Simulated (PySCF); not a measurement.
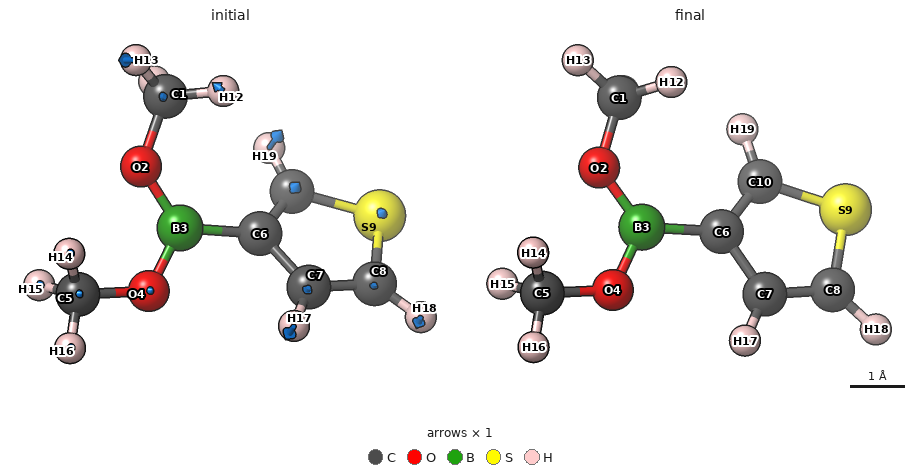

The structure of C$_{6}$H$_{9}$BO$_{2}$S before (left) and after (right) a relaxation, at one scale. The blue arrows give the displacements, at their true length.

Style: ball-and-stick. Shown at a tilt.

The start comes from GFN2-xTB.

Level of theory: PBE0-D3(BJ)/def2-SVP geometry optimisation, gas phase (PySCF). 

Q: Describe what moved and what it gained.

A: The largest move after the best rigid fit is that of an H atom, 0.63 Å. Largest moves by element: H 0.63 Å, C 0.35 Å, S 0.27 Å, O 0.15 Å, B 0.05 Å. Among the contacts that change: C–C 1.364 → 1.381 Å, C–H 1.074 → 1.090 Å, C–C 1.353 → 1.366 Å, B–C 1.576 → 1.566 Å. After 9 geometry steps the energy has fallen by 0.062 eV. Largest force component: 0.66 eV/Å at the start, 0.018 eV/Å at the end. The run took roughly 4 core-minutes on a shared host.
